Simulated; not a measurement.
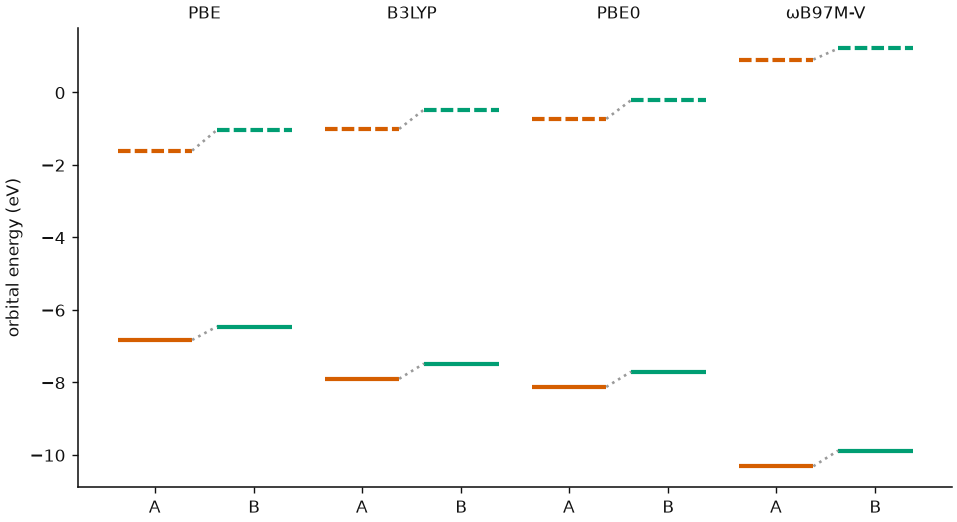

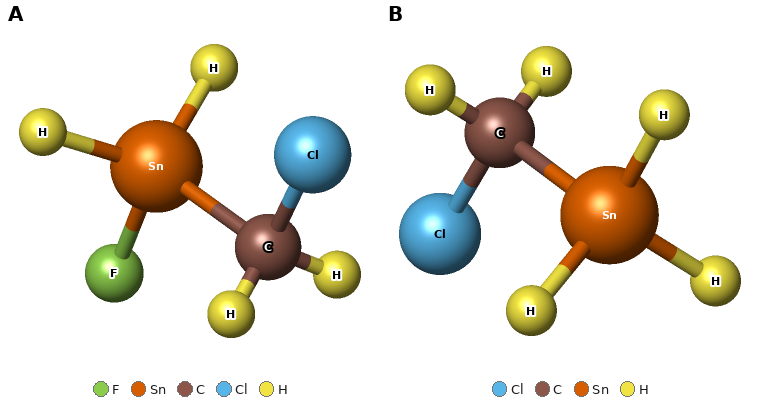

One change: A, CH₄ClFSn (SMILES [F][SnH2][CH2]Cl), becomes B, CH₅ClSn (SMILES Cl[CH2][SnH3]). F on Sn is replaced by H. HOMO (solid) and LUMO (dashed) computed in def2-TZVPP at PBE0-D4/def2-TZVP geometries, both minima by their frequencies, gas phase. Empty levels above zero depend strongly on the basis.

**What does the change do to HOMO and LUMO?**

PBE: the HOMO rises by 0.37 eV, the LUMO rises by 0.57 eV, and the separation goes from 5.22 to 5.42 eV. B3LYP: the HOMO rises by 0.42 eV, the LUMO rises by 0.53 eV, and the separation goes from 6.89 to 7.00 eV. PBE0: the HOMO rises by 0.42 eV, the LUMO rises by 0.52 eV, and the separation goes from 7.39 to 7.49 eV. ωB97M-V: the HOMO rises by 0.43 eV, the LUMO rises by 0.30 eV, and the separation goes from 11.22 to 11.09 eV.

**Do the functionals agree on the effect?**

They agree on the direction for both levels; the HOMO shift lies between 0.37 and 0.43 eV and the LUMO shift between 0.30 and 0.57 eV, while the separations themselves differ by up to 6.0 eV between functionals.

Note: core potentials past krypton; spin-orbit coupling is left out, and with Sn it can shift these values; one conformer of each flexible molecule.
